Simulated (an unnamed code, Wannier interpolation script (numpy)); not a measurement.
## Spin Hall response of honeycomb sheet of AsBi

Aim: the intrinsic spin Hall conductivity of honeycomb sheet of AsBi and its change with filling.

Calculated with the unnamed code; PBE, plane waves, spinors with spin–orbit coupling; Wannier interpolation.

### Step 1. Starting point

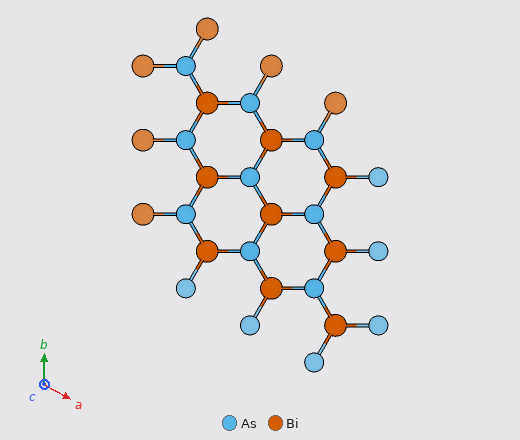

The cell as given, from above (arsenic blue, bismuth orange). 3×3×1 cells are drawn. Some periodic images of atoms are drawn too.

The cell holds 2 atoms: 1 As and 1 Bi. Cell: a = 3.938 Å, b = 3.938 Å, c = 14.400 Å, α = 90.0°, β = 90.0°, γ = 120.0°. own sheet built from covalent radii, 13 A of vacuum; start for a relaxation. Vacuum lies along c.

 

### Step 2. Coarse relaxation

The built sheet is only a guess, so atoms and in-plane cell are relaxed first, cheaply: no spin–orbit coupling and a coarse mesh. The height of the cell is held.

input.yaml reads:

```yaml
crystal:
  lattice:
    - [3.937855, 0.0, 0.0]
    - [-1.968927, 3.410282, 0.0]
    - [0.0, 0.0, 14.4]
  atoms:
    - { symbol: As, position: [0.33333333, 0.66666667, 0.54861111] }
    - { symbol: Bi, position: [0.66666667, 0.33333333, 0.45138889] }
kpoints:
  mp_grid: { grid: [5, 5, 1] }
scf:
  occupations: { method: fermi_dirac, width: 0.05 }
  max_iter: 100
  lower_state_search: "off"
hamiltonian:
  xc: pbe
  pseudopotentials: { kind: paw, paw: { folder: soft_1 } }
relax:
  adjacent_minimum: "off"
  f_tol: 0.05
  max_steps: 40
  cell: { fix: [c, alpha, beta] }
```

Launch:

```bash
$ dft run input.yaml --threads 4 --pin off --max-ram 10240MiB --backend cpu --events-out ev --progress --plain --runs-dir out
```

Numbers of over 12 decimals in the logs are rounded to 6 here.

Output:

```text
Engine: dft, aarch64-unknown-linux-gnu
Pseudopotentials: kind: paw
Pseudopotential: As, paw, valence charge 15, recommended cutoff 420 eV (normal), soft_1/As.paw
Pseudopotential: Bi, paw, valence charge 15, recommended cutoff 420 eV (normal), soft_1/Bi.paw
Functional definition: PBE
  parameter kappa = 0.804
  parameter beta = 0.066725
  exchange = pbe_x(kappa = kappa, mu = beta*pi^2/3)
[...]
--- Relaxed structure (4 steps of the walk, 3 accepted, 1 SCFs on fresh bases) ---
  F+E_penalty+E_count = -17255.13878852 eV   max|allowed force component| = 2.462e-2 eV/Å   (the final SCF, on the basis selected at the relaxed cell)
  cell:  # Å, volume = 200.6399 Å³
    - [4.011087, -2.9404364914837196e-7, 0]
    - [-2.005543, 3.473704, 0]
    - [0, 0, 14.4]
  atoms:
    - { symbol: As, position: [0.333333, 0.666667, 0.553680] }
    - { symbol: Bi, position: [0.666667, 0.333333, 0.446320] }
[key lines of the parts left out:]
SCF converged after 7 iterations
Free energy (F): -17255.138789 eV
Fermi energy:    -0.268845 eV
P = ⅓ Tr σ = -0.0035 GPa (-0.035 kbar)
```

Wall time 3.3 s (4 threads of Arm Neoverse V1, shared host); peak memory 0.42 GiB; 11 s of CPU time.

Step by step:

```csv
step,energy less that of the first step (eV),largest force component (eV/Å),pressure (GPa),volume (Å³)
1,0.0000,1.7729,1.91,193.38
2,0.0738,1.8885,-1.22,195.36
3,-0.1582,0.2198,-0.12,199.95
4,-0.1610,0.0245,0.00,200.64
5*,-0.1612,0.0246,0.00,200.64
```

Relaxation steps marked * repeat the geometry before them on a plane-wave basis chosen anew for their cell, so energy and pressure can jump there. Relaxation step 2 was tried and not accepted.

Forces are held to the 6 operations that the run works with; a distortion that breaks them can't arise in this run.

```csv
cell as run,before,after,change
a (Å),3.938,4.011,+1.9 %
b (Å),3.938,4.011,+1.9 %
```

The atoms that moved most (Å, along periodic axes as changes of fractional coordinates times the final cell, across vacuum about the mean position):

```csv
atom,dx,dy,dz,length
As1,0.000,0.000,0.073,0.073
Bi2,0.000,0.000,-0.073,0.073
```

Final coordinates:

```cif
data_structure
_symmetry_space_group_name_H-M 'P 1'
_symmetry_Int_Tables_number 1
_cell_length_a 4.0111
_cell_length_b 4.0111
_cell_length_c 14.4000
_cell_angle_alpha 90.000
_cell_angle_beta 90.000
_cell_angle_gamma 120.000
_cell_volume 200.64
loop_
_atom_site_label
_atom_site_type_symbol
_atom_site_fract_x
_atom_site_fract_y
_atom_site_fract_z
_atom_site_occupancy
As1 As 0.33333 0.66667 0.55368 1
Bi2 Bi 0.66667 0.33333 0.44632 1
```

### Step 3. Relaxation

A finer mesh and a tighter force limit carry the relaxation on; a new start also renews the basis for the changed cell.

input.yaml, the sections that differ from step 2:

```yaml
crystal:
  lattice:
    - [4.0110873315, -2.94e-07, 0.0]
    - [-2.0055434111, 3.4737036729, 0.0]
    - [0.0, 0.0, 14.4]
  atoms:
    - { symbol: As, position: [0.3333333333, 0.6666666667, 0.5536803258] }
    - { symbol: Bi, position: [0.6666666667, 0.3333333333, 0.4463196742] }
kpoints:
  mp_grid: { grid: [7, 7, 1] }
relax:
  adjacent_minimum: "off"
  f_tol: 0.01
  max_steps: 60
  cell: { fix: [c, alpha, beta] }
# scf, hamiltonian: as in step 2
```

Output:

```text
[...]
Crystal: 2 atoms, lattice volume = 200.640 Å³
Basis set: ecut = 420 eV, 3901 PW (Γ), exchange–correlation on 54×54×200 points (8 copies of the dense FFT grid, shifted against one another)
Bands: 19, of which v1, the nominal top of the filled ones, is band 15 counted from 1 (14 counted from 0)
Symmetry: 6 space group operations
[...]
k-points: 8 of 49 (time reversal used)
[...]
-0.000000      -0.005178      -0.000000
       -0.000000      -0.000000       0.003485
  P = ⅓ Tr σ = -0.0023 GPa (-0.023 kbar)
--- Relaxed structure (2 steps of the walk, 2 accepted, 1 SCFs on fresh bases) ---
[...]
cell:  # Å, volume = 199.8971 Å³
    - [4.003655, -2.9347744547109193e-7, 0]
    - [-2.001827, 3.467267, 0]
    - [0, 0, 14.4]
  atoms:
    - { symbol: As, position: [0.333333, 0.666667, 0.553707] }
    - { symbol: Bi, position: [0.666667, 0.333333, 0.446293] }
[key lines of the parts left out:]
SCF converged after 6 iterations
Free energy (F): -17255.178354 eV
Fermi energy:    -0.252278 eV
```

Run time: 2.3 s. Hardware: 4 threads; peak memory 0.43 GiB.

Relaxation path:

```csv
step,energy less that of the first step (eV),largest force component (eV/Å),pressure (GPa),volume (Å³)
1,0.0000,0.0108,-0.05,200.64
2,-0.0002,0.0065,0.00,199.90
3*,-0.0002,0.0065,0.00,199.90
```

Relaxation steps marked * repeat the geometry before them on a plane-wave basis chosen anew for their cell, so energy and pressure can jump there.

The run keeps the 6 symmetry operations that it works with, so distortions that break them were not tested.

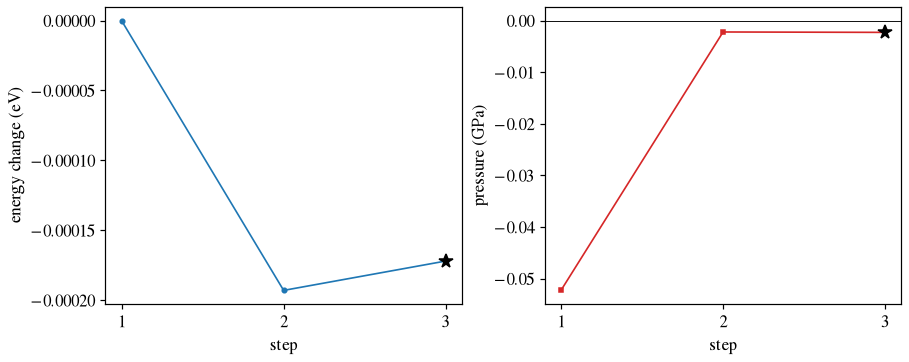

Energy and pressure along the relaxation. Stars mark steps on a basis chosen anew.

```csv
cell as run,before,after,change
a (Å),4.011,4.004,-0.2 %
b (Å),4.011,4.004,-0.2 %
```

Final coordinates:

```
As Bi
1.0
     4.00366    0.00000    0.00000
    -2.00183    3.46727    0.00000
     0.00000    0.00000   14.40000
As Bi
1 1
Direct
  0.33333 0.66667 0.55371
  0.66667 0.33333 0.44629
```

### Step 4. The state with spin–orbit coupling

A spin Hall current needs spin–orbit coupling here, so the states are spinors from the start. The run fixes the density and the energy scale for the windows of the Wannier step. A path through the zone is solved too, as a test for the model.

input.yaml reads:

```yaml
crystal:
  lattice:
    - [4.0036550999, -2.935e-07, 0.0]
    - [-2.0018272958, 3.4672671713, 0.0]
    - [0.0, 0.0, 14.4]
  atoms:
    - { symbol: As, position: [0.3333333333, 0.6666666667, 0.5537072082] }
    - { symbol: Bi, position: [0.6666666667, 0.3333333333, 0.4462927918] }
kpoints:
  mp_grid: { grid: [6, 6, 1] }
  band_path:
    path:
      - [0.0, 0.0, 0.0]
      - [0.5, 0.0, 0.0]
      - [0.3333333333, 0.3333333333, 0.0]
      - [0.0, 0.0, 0.0]
    npoints: 15
scf:
  occupations: { method: fermi_dirac, width: 0.05 }
  n_extra_bands: 8
  max_iter: 120
  lower_state_search: "off"
hamiltonian:
  xc: pbe
  pseudopotentials: { kind: paw_fr, paw: { folder: soft_1 } }
magnetization:
  noncollinear: true
  spin_orbit: true
output:
  write_bands: true
  eigenvalues: true
checkpoint:
  write: ck
```

Output:

```text
[...]
non-collinear run that drives no moment, with spin-orbit: no starting moment large enough to seed its density (crystal.atoms[].spin), no starting occupations that ask for one, no magnetisation constraint and no magnetic field, so the semilocal B_xc is pinned to zero
Crystal: 2 atoms, lattice volume = 199.897 Å³
Basis set: ecut = 420 eV, 3901 PW (Γ)
Bands: 38, of which v1, the nominal top of the filled ones, is band 30 counted from 1 (29 counted from 0)
Symmetry: 6 space group operations + 6 with time reversal
[...]
k-points: 7 of 36 (time reversal used)
Projection manifold: j_resolved (fully-relativistic pseudo-atomic orbitals)
[...]
SCF iter   1: F=—  HF=-17297.335565 eV  |F-HF|=—  |Δ(HF+E_count)|=         —  Δρ=1.34e-2  dr2=1.09e0  dr2_m=0.00e0 (ungated)  ethr=3.10e-3  |M|=0.00e0 ∫|m|=0.00e0 μB  |m|>n=0.0e0 m-floor=0.0e0 τ_xc=0.0e0  β_m=0.30  ⟨swp⟩=11.1  Hψ=1544  notcnv=0  defer=1
[...]
spin=Noncollinear: Resta preconditioning applied to the charge; magnetization (m_x, m_y, m_z) channels mix plain (no charge-response kernel on spin).
SCF iter   2: F=—  HF=-17297.187931 eV  |F-HF|=—  |Δ(HF+E_count)|=   1.48e-1  Δρ=8.07e-3  dr2=1.67e-1  dr2_m=0.00e0 (ungated)  ethr=3.10e-3  |M|=0.00e0 ∫|m|=0.00e0 μB  |m|>n=0.0e0 m-floor=0.0e0 τ_xc=0.0e0  β_m=0.32  ⟨swp⟩=3.0  Hψ=405  notcnv=0  defer=14
[...]
SCF iter   8: F=-17297.161779 eV  HF=-17297.161779 eV  |F-HF|=4.89e-8  |Δ(HF+E_count)|=   3.08e-7  Δρ=4.52e-6  dr2=3.82e-8  dr2_m=0.00e0 (ungated)  ethr=3.33e-10  |M|=0.00e0 ∫|m|=0.00e0 μB  |m|>n=0.0e0 m-floor=0.0e0 τ_xc=0.0e0  ⟨swp⟩=13.3  Hψ=1068  notcnv=0
SCF 1 converged in 8 iterations: F = -17297.161779 eV  dr2 = 3.82e-8
[...]
NSCF: frozen V_eff on 46 k-points
SCF converged after 8 iterations
Magnetization: |M| = 0.0000 μB,  M = (+0.0000, +0.0000, +0.0000) μB
Absolute magnetization: 0.0000 μB (∫|m|)
  site 0: m = (+0.0000, +0.0000, +0.0000) μB, |m| = 0.0000 μB  (R = 1.15 Å)
  site 1: m = (+0.0000, +0.0000, +0.0000) μB, |m| = 0.0000 μB  (R = 1.15 Å)
Free energy (F): -17297.161779 eV
[...]
Internal energy: -17297.161742 eV  (E = F + TS)
E sigma→0 (E₀):  -17297.161761 eV
Entropy (-TS):   -0.000037 eV (-0.019 meV/atom)
Fermi energy:    -0.148180 eV
[...]
--- Band table (eV; the first three rows and the last of 7) ---
  k-point 0: bands = [... 26 lower, -0.8469, -0.8469, -0.5046, -0.5046, 0.2123, 0.2123, 1.8954, 1.8954, ... 4 higher]
  k-point 1: bands = [... 26 lower, -1.8100, -1.4307, -0.9947, -0.9903, 0.7966, 0.9417, 1.8644, 2.4979, ... 4 higher]
  k-point 2: bands = [... 26 lower, -2.4736, -2.0990, -1.5439, -1.4475, 0.3896, 0.7118, 2.1242, 2.6882, ... 4 higher]
  k-point 6: bands = [... 26 lower, -3.3063, -2.4949, -2.4904, -2.4328, 0.7727, 1.1992, 2.2729, 2.9466, ... 4 higher]
```

Run time: 13 s. Hardware: 4 threads; peak memory 0.88 GiB; 51 s of CPU time.

Read from the output:

* Fermi energy: -0.1482 eV
* gap, the smaller of mesh and path: 0.716 eV

The run, held to time reversal, converged; its Fermi energy lies at -0.15 eV on this program's zero.

### Step 5. Topological invariants

The run restarts from the converged density, follows the filled states over planes of the zone, and reads parities where the symmetry of the state allows it.

input.yaml, the sections that differ from step 4:

```yaml
kpoints:
  mp_grid: { grid: [6, 6, 1] }
checkpoint:
  read: ck
output:
  topological_invariants: true
# crystal, scf, hamiltonian, magnetization: as in step 4
```

Output:

```text
[...]
Crystal: 2 atoms, lattice volume = 199.897 Å³
Basis set: ecut = 420 eV, 3901 PW (Γ)
Bands: 38, of which v1, the nominal top of the filled ones, is band 30 counted from 1 (29 counted from 0)
Symmetry: 6 space group operations + 6 with time reversal
[...]
k-points: 7 of 36 (time reversal used)
[...]
--- Topological invariants of the lowest 30 bands, as many as the electrons (of this functional, at the state reached) ---
  two sampled axes: the sheet's index is ν = 0
  bands 30 and 31 are separated throughout the plane, as estimated from the states at the SCF's k-points
  smallest direct gap kept (no minimum is searched for): 0.7168 eV, known to 4.4e-4 eV, at k = (0.0000, 0.0000, 0.0000) in reciprocal vectors
  plane       ν
  k3 = 0      0
[key lines of the parts left out:]
Converged-ψ floor refinement (derivative, response, wavefunction or occupation consumer): ⟨swp⟩=6.4  Hψ=1908  notcnv=0
SCF converged after 3 iterations
Magnetization: |M| = 0.0000 μB,  M = (+0.0000, +0.0000, +0.0000) μB
Free energy (F): -17297.161779 eV
Fermi energy:    -0.148079 eV
```

Elapsed: 12 s, on 4 threads; peak memory 0.93 GiB; 47 s of CPU time.

Planes of the zone:

```csv
normal,place,result
b3,centre,ν = 0
```

The Z₂ index is 0: no edge states are protected by time reversal.

[end of part 1 of 2]

[Logs and program files are shortened in this print: banners, set-up blocks, solver, clock and traceback lines can be left out without a mark of their own.]

[Logs are printed without paths, hosts, clocks, repeated set-up lines and the standing remarks that a program may print on its own settings, such as how far it seeks lower states.]

[Hosts, paths, dates, database ids (printed as entryN), source tags and the programs' standing remarks are cut or masked in the printed files.]

[Where a cell is said to come from a database of computed structures, the database is the Materials Project.]

[Lattice constants of own cells that a recipe calls measured were typed without a cited source.]
